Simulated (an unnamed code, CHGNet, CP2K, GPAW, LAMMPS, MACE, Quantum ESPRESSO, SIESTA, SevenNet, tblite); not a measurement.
**Running liquid Al48Cu52 (at. %) at 1200 K (61 atoms) with SIESTA**

Wanted: SIESTA inputs and outputs for liquid Al48Cu52 (at. %) at 1200 K (61 atoms), checked against a plane-wave reference.

Calculated with SIESTA 5.4.2; the method is named at each step.

In doubt: a PseudoDojo file used here is known to give poor structures and forces (steps 2, 3), which bears on pressures, cells, forces and phonons.

## Step 1: The starting structure

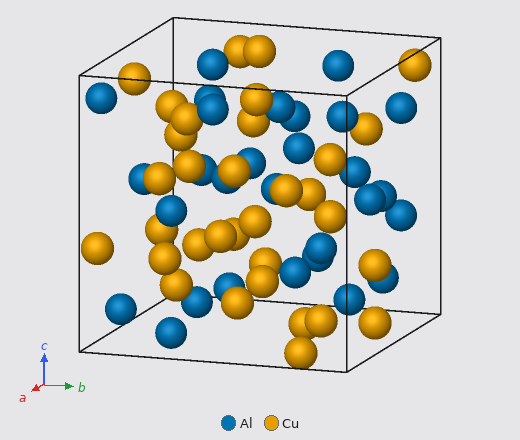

The starting structure, seen slightly off an axis (aluminium blue, copper orange). Some periodic images of atoms are drawn too.

The cell holds 61 atoms: 29 Al and 32 Cu. Cell: a = 9.888 Å, b = 9.888 Å, c = 9.888 Å, α = 90.0°, β = 90.0°, γ = 90.0°. 61 atoms (29 Al, 32 Cu) placed at random at 4.85 g/cm³, melted at 1800 K for 10 ps at fixed volume with the EAM Al-Cu potential (Cai and Ye, Phys. Rev. B 54, 8398 (1996)). Snapshot at the end of a hold of 10 ps at 1200 K and zero pressure.

The yardstick, on the same geometry:

* method: Kohn-Sham DFT, PBE, PAW, plane waves (unnamed code); cutoff 420 eV, Γ point, fermi-dirac smearing of 0.05 eV; PAW set soft_2
* r.m.s. force component: 0.7344 eV/Å
* longest force: 3.176 eV/Å
* pressure: -3.372 GPa
* SCF cycles: 10
* time: 8.1 s on 8 threads of Arm Neoverse V2, shared host
* CPU time: 59 s

## Step 2: PBE, DZP, shift 0.01 Ry, mesh 500 Ry

Method: Kohn-Sham DFT, PBE, PseudoDojo 0.4.1 norm-conserving pseudopotentials (converted to PSML), numerical atomic orbitals (DZP), diagonalisation.

The .psml files are PseudoDojo norm-conserving potentials that we converted to this format, checked against plane waves on the same files for H, C, O, Si, Ge and Ca alone.

input.fdf reads:

```
SystemLabel cell
NumberOfAtoms 61
NumberOfSpecies 2
%block ChemicalSpeciesLabel
  1 13 Al
  2 29 Cu
%endblock ChemicalSpeciesLabel
LatticeConstant 1.0 Ang
%block LatticeVectors
  9.88823 0.00000 0.00000
  0.00000 9.88823 0.00000
  0.00000 0.00000 9.88823
%endblock LatticeVectors
PAO.BasisSize DZP
PAO.EnergyShift 0.01 Ry
XC.Functional GGA
XC.Authors PBE
MeshCutoff 500 Ry
%block kgrid_Monkhorst_Pack
  1 0 0 0.0
  0 1 0 0.0
  0 0 1 0.0
%endblock kgrid_Monkhorst_Pack
SolutionMethod diagon
OccupationFunction FD
ElectronicTemperature 580 K
SCF.Mixer.Method Pulay
SCF.Mixer.Weight 0.05
SCF.Mixer.History 8
SCF.Mix Hamiltonian
MaxSCFIterations 300
SCF.DM.Tolerance 1e-04
SCF.H.Tolerance 1.0e-3 eV
WriteForces T
Write.HirshfeldPop T
Write.VoronoiPop T
Write.DM F
Write.H F
XML.Write F
AtomicCoordinatesFormat Fractional
%block AtomicCoordinatesAndAtomicSpecies
  0.32497 0.89123 0.48824 1
  0.09827 0.88673 0.37050 1
  0.29542 0.72106 0.94084 1
  0.29704 0.19238 0.04728 1
  0.61602 0.95270 0.54098 1
  0.98222 0.49318 0.90966 1
  0.90281 0.78752 0.77442 1
  0.52570 0.33224 0.96452 1
  0.66231 0.43495 0.59071 1
  0.05396 0.12420 0.46909 1
  0.89378 0.04468 0.89871 1
  0.78386 0.16667 0.59254 1
  0.35846 0.41340 0.57846 1
  0.77171 0.72719 0.29318 1
  0.06023 0.67989 0.04277 1
  0.28103 0.23573 0.77705 1
  0.85010 0.29063 0.05919 1
  0.75683 0.06969 0.10900 1
  0.16230 0.51029 0.71480 1
  0.09679 0.42086 0.43156 1
  0.20860 0.61454 0.22672 1
  0.37336 0.98424 0.82384 1
  0.25518 0.87378 0.17722 1
  0.58911 0.84030 0.82709 1
  0.01304 0.68384 0.49420 1
  0.66613 0.44381 0.19334 1
  0.55154 0.18624 0.43020 1
  0.47936 0.72172 0.31890 1
  0.43598 0.55041 0.80800 1
  0.85357 0.47684 0.42274 2
  0.00196 0.30036 0.64951 2
  0.03395 0.26185 0.90330 2
  0.26834 0.41636 0.96455 2
  0.28492 0.15994 0.53362 2
  0.85171 0.01523 0.34459 2
  0.12949 0.94939 0.92485 2
  0.54161 0.20162 0.16120 2
  0.57906 0.95823 0.29548 2
  0.89535 0.28338 0.33663 2
  0.71621 0.67491 0.57379 2
  0.70059 0.55761 0.89116 2
  0.47999 0.92334 0.06421 2
  0.76586 0.32063 0.81761 2
  0.06819 0.36857 0.15047 2
  0.04272 0.11009 0.19509 2
  0.95434 0.88850 0.16850 2
  0.30940 0.61838 0.47074 2
  0.78112 0.75193 0.00558 2
  0.42763 0.48338 0.17050 2
  0.48366 0.47587 0.39839 2
  0.91013 0.54810 0.67575 2
  0.28755 0.05720 0.29778 2
  0.94257 0.57135 0.20757 2
  0.09517 0.02857 0.70022 2
  0.88765 0.90014 0.53214 2
  0.17250 0.78208 0.69116 2
[... 1 atom lines left out ...]
  0.53451 0.21607 0.70394 2
  0.62407 0.07393 0.91440 2
  0.53603 0.68157 0.05527 2
  0.24947 0.31302 0.29179 2
%endblock AtomicCoordinatesAndAtomicSpecies
```

On the command line:

```sh
$ OMP_NUM_THREADS=1 mpirun -np 2 siesta < input.fdf > output.txt
```

The program printed:

```text
Version         : 5.4.2
reinit: System Name:
reinit: System Label: cell
initatom: Reading input for the pseudopotentials and atomic orbitals ----------
Species number:   1 Atomic number:   13 Label: Al
Species number:   2 Atomic number:   29 Label: Cu
Ground state valence configuration (from tables):   3s02  3p01  3d00  4f00
Ground state valence configuration (from tables):   4s01  4p00  3d10  4f00
---- Processing specs for species: Al
GGA--PBE XC_GGA_X_PBE--XC_GGA_C_PBE pb
---- Processing specs for species: Cu
GGA--PBE XC_GGA_X_PBE--XC_GGA_C_PBE pb
Semicore shell(s) with  8 electrons included in the valence for Cu
Semicore shell(s): 3s 3p
Fallback to non-perturbative polarization scheme for Cu
Please see the manual if this is not desired in principle
Al pseudopotential only contains V_ls up to l=2 -- lmxkb reset.
Cu pseudopotential only contains V_ls up to l=2 -- lmxkb reset.
Using PAO.SplitTailNorm
%block ChemicalSpeciesLabel
    1   13 Al                      # Species index, atomic number, species label
    2   29 Cu                      # Species index, atomic number, species label
%endblock ChemicalSpeciesLabel
%block PAO.Basis                 # Define Basis set
Al                    2                    # Species label, number of l-shells
 n=3   0   2                         # n, l, Nzeta
   6.130      4.449
   1.000      1.000
 n=3   1   2 P   1                   # n, l, Nzeta, Polarization, NzetaPol
   7.969      5.883
   1.000      1.000
Cu                    5                    # Species label, number of l-shells
 n=3   0   1                         # n, l, Nzeta
   2.152
   1.000
 n=4   0   2                         # n, l, Nzeta
   6.292      4.520
   1.000      1.000
 n=3   1   1                         # n, l, Nzeta
   2.384
   1.000
 n=4   1   1                         # n, l, Nzeta
   6.292
   1.000
 n=3   2   2                         # n, l, Nzeta
   4.057      2.474
   1.000      1.000
%endblock PAO.Basis
coor:   Atomic-coordinates input format  =     Fractional
siesta: System type = bulk
initatomlists: Number of atoms, orbitals, and projectors:     61   985  1098
siesta: ******************** Simulation parameters ****************************
Total number of electrons:   695.000000
Total ionic charge:   695.000000
 Kpoints in:            1 . Kpoints trimmed:            1
siesta: k-grid: Number of k-points = 1
siesta: k-points from Monkhorst-Pack grid
siesta: k-cutoff (effective) =     4.944 Ang
siesta: k-point supercell and displacements
siesta: k-grid:     1     0     0      0.000
siesta: k-grid:     0     1     0      0.000
siesta: k-grid:     0     0     1      0.000
                     ====================================
                        Single-point calculation
                     ====================================
outcell: Unit cell vectors (Ang):
        9.888230    0.000000    0.000000
        0.000000    9.888230    0.000000
        0.000000    0.000000    9.888230
outcell: Cell vector modules (Ang)   :    9.888230    9.888230    9.888230
outcell: Cell angles (23,13,12) (deg):     90.0000     90.0000     90.0000
outcell: Cell volume (Ang**3)        :    966.8424
Gamma-point calculation with interaction between periodic images
Gamma-point calculation with interaction between periodic images
Some features might not work optimally:
Some features might not work optimally:
e.g. DM initialization from atomic data
e.g. DM initialization from atomic data
new_DM -- step:     1
Initializing Density Matrix...
Attempting to read DM from file... Failed...
DM filled with atomic data:
InitMesh: MESH = 144 x 144 x 144 = 2985984
InitMesh: Mesh cutoff (required, used) =   500.000   586.125 Ry
stepf: Fermi-Dirac step function
        iscf     Eharris(eV)        E_KS(eV)     FreeEng(eV)     dDmax    Ef(eV) dHmax(eV)
   scf:    1  -152391.478434  -162220.222367  -162221.104070  2.127602  1.944697120.966939
   scf:    2  -166136.771298  -165291.101070  -165291.595884  0.997276 -0.537765129.535081
   scf:    3  -166002.184546  -166255.012005  -166255.458944  0.892714 -1.504475 66.593247
   scf:    4  -167058.295446  -166798.315838  -166798.567006  0.307958 -2.552850 18.261443
   scf:    5  -166894.253627  -166854.876561  -166855.102757  0.090058 -2.815832  8.395369
   scf:    6  -166883.404487  -166873.832600  -166874.052716  0.097422 -3.013778  4.632481
   scf:    7  -166879.610796  -166877.702138  -166877.910145  0.072678 -3.112981  2.000767
   scf:    8  -166879.892416  -166879.380013  -166879.581563  0.048481 -3.120009  1.392749
[...]
scf:   23  -166879.896224  -166879.896207  -166880.109282  0.000090 -3.232775  0.001722
   scf:   24  -166879.896247  -166879.896227  -166880.109284  0.000085 -3.232790  0.001489
   scf:   25  -166879.896246  -166879.896237  -166880.109285  0.000055 -3.233030  0.000561
SCF Convergence by DM+H criterion
max |DM_out - DM_in|         :     0.0000554417
max |H_out - H_in|      (eV) :     0.0005614754
SCF cycle converged after 25 iterations
Using DM_out to compute the final energy and forces
siesta: E_KS(eV) =          -166879.8962
siesta: E_KS - E_eggbox =   -166879.8962
siesta: Atomic forces (eV/Ang):
     1    0.570116    0.589733    0.272992
     2   -1.001702   -0.071399    0.157610
     3    0.269273    0.727631    0.116199
     4   -0.555554   -0.855238    1.021148
     5    0.450834   -0.924355    0.568422
     6   -1.326405   -0.767625   -0.121968
[...]
59   -0.399400    0.751607   -0.729786
    60    0.315531   -0.337610   -0.262606
    61    1.250947   -0.743119   -0.069921
----------------------------------------
   Tot    0.004272   -0.002644   -0.004894
----------------------------------------
   Max    2.724138
   Res    0.787322    sqrt( Sum f_i^2 / 3N )
----------------------------------------
   Max    2.724138    constrained
Stress tensor Voigt[x,y,z,yz,xz,xy] (kbar):       64.35       33.35       42.51       -6.05        2.96        6.03
(Free)E + p*V (eV/cell)  -166908.3131
Target enthalpy (eV/cell)  -166880.1093
siesta: Program's energy decomposition (eV):
siesta: Ebs     =    -24499.129577
siesta: Eions   =    206757.514582
siesta: Ena     =     11943.107942
siesta: Ekin    =     76249.633561
siesta: Enl     =    -28706.667634
siesta: DEna    =      1410.215201
siesta: DUscf   =        95.059157
siesta: Ex      =    -19976.398506
siesta: Ec      =     -1137.331376
siesta: Exc     =    -21113.729882
siesta: Eharris =   -166879.896246
siesta: Etot    =   -166879.896237
siesta: FreeEng =   -166880.109285
siesta: Final energy (eV):
siesta:  Band Struct. =  -24499.129577
siesta:       Kinetic =   76249.633561
siesta:       Hartree =   77039.406461
siesta:         Exch. =  -19976.398506
siesta:         Corr. =   -1137.331376
siesta:   Exch.-corr. =  -21113.729882
siesta:  Ion-electron = -233035.885916
siesta:       Ion-ion =  -66019.320461
siesta:         Total = -166879.896237
siesta:         Fermi =      -3.233030
siesta: Stress tensor (static) (eV/Ang**3):
siesta:     0.040167    0.003762    0.001845
siesta:     0.003762    0.020815   -0.003778
siesta:     0.001845   -0.003778    0.026531
siesta: Cell volume =        966.842380 Ang**3
siesta: Pressure (static):
siesta:                Solid            Molecule  Units
siesta:          -0.00031771         -0.00011881  Ry/Bohr**3
siesta:          -0.02917102         -0.01090825  eV/Ang**3
siesta:         -46.73712802        -17.47694827  kBar
    Orbital volume contribution        =          51.729741 eV
    (Free)E + p_basis*V_orbitals       =     -166828.379545 eV
    (Free)Eharris+ p_basis*V_orbitals  =     -166828.379554 eV
Hirshfeld Atomic Populations:
Atom #   charge [q] valence [e]  Species
     1    -0.296801    3.296801  Al
     2    -0.285260    3.285260  Al
     3    -0.227816    3.227816  Al
     4    -0.362595    3.362595  Al
     5    -0.268665    3.268665  Al
     6    -0.344052    3.344052  Al
[...]
30     0.244701   18.755299  Cu
    31     0.282724   18.717276  Cu
    32     0.278135   18.721865  Cu
    33     0.337094   18.662906  Cu
    34     0.295874   18.704126  Cu
    35     0.250534   18.749466  Cu
[...]
--------------------
 Total    -0.000063
Voronoi Atomic Populations:
Atom #   charge [q] valence [e]  Species
[...]
27    -0.155703    3.155703  Al
    28    -0.186275    3.186275  Al
    29    -0.144520    3.144520  Al
[...]
59     0.192096   18.807904  Cu
    60     0.138683   18.861317  Cu
    61     0.118252   18.881748  Cu
--------------------
 Total    -0.000063
```

Banners, paths, timers and routine set-up lines are dropped from the logs unmarked, and long logs keep their key lines alone; longer cuts are marked.

Compared with the plane-wave run:

```
r.m.s. force component                  : 0.7873 eV/Å
r.m.s. difference of force components   : 78.86 meV/Å
longest difference of force vectors     : 306.8 meV/Å
force difference over r.m.s. force      : 10.74 %
slope of forces against the reference's : 1.069
correlation of force components         : 0.997
pressure                                : -4.674 GPa
pressure difference                     : -1.302 GPa
```

Length of the force difference by element (eV/Å):

```csv
element,atoms,mean,most
Al,29,0.12,0.22
Cu,32,0.13,0.31
```

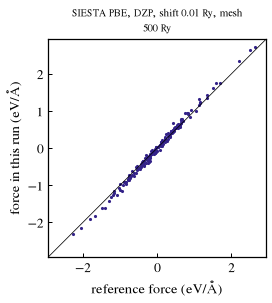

Force components against those of the reference; the line marks equality.

A closer look about Cu39, picked at random: 16 atoms, nearest first, numbered in the order of the input, with positions taken from that point.

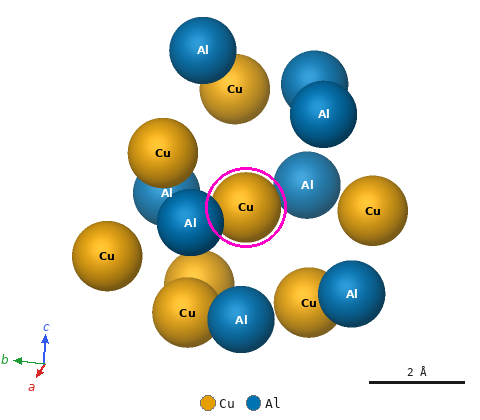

The atoms of the table, within 3.7 Å (arrows a, b, c point along x, y, z); some may hide others; the central atom is ringed.

```csv
atom,x,y,z,distance (Å),bonds,Hirshfeld charge (e),Fx,Fy,Fz (eV/Å)
Cu39,0.00,0.00,0.00,0.00,13,0.26,0.18,-2.32,-1.16
Cu30,-0.41,1.91,0.85,2.13,12,0.24,-1.22,2.72,1.36
Al10,1.57,-1.57,1.31,2.58,13,-0.43,-0.49,0.58,-0.16
Al20,1.99,1.36,0.94,2.59,14,-0.36,-0.26,0.61,0.62
Cu45,1.46,-1.71,-1.40,2.65,15,0.24,0.49,0.62,-0.38
Cu44,1.71,0.84,-1.84,2.65,13,0.21,0.53,0.37,-0.73
Cu35,-0.43,-2.65,0.08,2.69,12,0.25,-0.92,1.00,-0.54
Al17,-0.45,0.07,-2.74,2.78,14,-0.34,-0.27,1.43,0.23
Al12,-1.10,-1.15,2.53,2.99,13,-0.29,0.43,-0.14,-0.33
Al26,-2.27,1.59,-1.42,3.11,12,-0.30,0.94,0.29,0.43
Cu53,0.47,2.85,-1.28,3.16,13,0.31,-0.90,-0.39,0.69
Cu31,1.05,0.17,3.09,3.27,13,0.28,0.13,0.02,-0.13
Al18,-1.37,-2.11,-2.25,3.38,11,-0.40,-0.62,-1.82,2.35
Cu61,3.50,0.29,-0.44,3.54,16,0.22,1.25,-0.74,-0.07
Al27,-3.40,-0.96,0.93,3.65,12,-0.30,-0.51,0.75,-0.27
Al9,-2.30,1.50,2.51,3.72,11,-0.37,-0.42,-0.47,0.19
```

Forces lie 11 % from the reference's.

## Step 3: PBE, SZP, shift 0.01 Ry, mesh 500 Ry

Method: Kohn-Sham DFT, PBE, PseudoDojo 0.4.1 norm-conserving pseudopotentials (converted to PSML), numerical atomic orbitals (SZP), diagonalisation.

Edit input.fdf of step 2 so:

```diff
@@ -13,3 +13,3 @@
 %endblock LatticeVectors
-PAO.BasisSize DZP
+PAO.BasisSize SZP
 PAO.EnergyShift 0.01 Ry
```

The program printed:

```text
Version         : 5.4.2
reinit: System Name:
reinit: System Label: cell
initatom: Reading input for the pseudopotentials and atomic orbitals ----------
Species number:   1 Atomic number:   13 Label: Al
Species number:   2 Atomic number:   29 Label: Cu
Ground state valence configuration (from tables):   3s02  3p01  3d00  4f00
Ground state valence configuration (from tables):   4s01  4p00  3d10  4f00
---- Processing specs for species: Al
GGA--PBE XC_GGA_X_PBE--XC_GGA_C_PBE pb
---- Processing specs for species: Cu
GGA--PBE XC_GGA_X_PBE--XC_GGA_C_PBE pb
[... lines left out ...]
stepf: Fermi-Dirac step function
        iscf     Eharris(eV)        E_KS(eV)     FreeEng(eV)     dDmax    Ef(eV) dHmax(eV)
[... lines left out ...]
SCF Convergence by DM+H criterion
[... lines left out ...]
SCF cycle converged after 26 iterations
[... lines left out ...]
   Max    2.808414
[... lines left out ...]
   Max    2.808414    constrained
Stress tensor Voigt[x,y,z,yz,xz,xy] (kbar):       48.08       19.07       29.90       -6.94        3.71        5.78
[... lines left out ...]
siesta: FreeEng =   -166863.225432
[... lines left out ...]
siesta:       Ion-ion =  -66019.320461
siesta:         Total = -166863.011882
siesta:         Fermi =      -3.256686
siesta: Stress tensor (static) (eV/Ang**3):
siesta:     0.030006    0.003607    0.002318
siesta:     0.003607    0.011902   -0.004333
siesta:     0.002318   -0.004333    0.018663
siesta: Cell volume =        966.842380 Ang**3
siesta: Pressure (static):
siesta:                Solid            Molecule  Units
siesta:          -0.00021990         -0.00001519  Ry/Bohr**3
siesta:          -0.02019033         -0.00139461  eV/Ang**3
siesta:         -32.34847919         -2.23440623  kBar
    Orbital volume contribution        =          42.509634 eV
    (Free)E + p_basis*V_orbitals       =     -166820.715798 eV
    (Free)Eharris+ p_basis*V_orbitals  =     -166820.715808 eV
Hirshfeld Atomic Populations:
Atom #   charge [q] valence [e]  Species
     1    -0.293906    3.293906  Al
     2    -0.279131    3.279131  Al
     3    -0.223661    3.223661  Al
[...]
30     0.244423   18.755577  Cu
    31     0.273496   18.726504  Cu
    32     0.274155   18.725845  Cu
[...]
--------------------
 Total    -0.000054
Voronoi Atomic Populations:
Atom #   charge [q] valence [e]  Species
[...]
28    -0.180597    3.180597  Al
    29    -0.135545    3.135545  Al
[...]
60     0.130682   18.869318  Cu
    61     0.109265   18.890735  Cu
--------------------
 Total    -0.000054
```

Against the reference:

```
r.m.s. force component                  : 0.8391 eV/Å
r.m.s. difference of force components   : 172.7 meV/Å
longest difference of force vectors     : 689 meV/Å
force difference over r.m.s. force      : 23.52 %
slope of forces against the reference's : 1.125
correlation of force components         : 0.9847
pressure                                : -3.235 GPa
pressure difference                     : 0.1372 GPa
```

This is a coarse setting, run to see what it loses.

Against the first run (11 %), the force difference from the reference is 24 %, with 677 basis functions against 985: the smaller basis costs accuracy.

(Continued in part 2 of 2.)

[Also dropped from logs without a mark: logging warnings of Python, and SIESTA's first energy breakdown and zero terms.]

[Logs are printed without paths, hosts, clocks, repeated set-up lines and the standing remarks that a program may print on its own settings, such as how far it seeks lower states.]

[Hosts, paths, dates, database ids (printed as entryN), source tags and the programs' standing remarks are cut or masked in the printed files.]

[This study's Quantum ESPRESSO runs used version 7.5.]
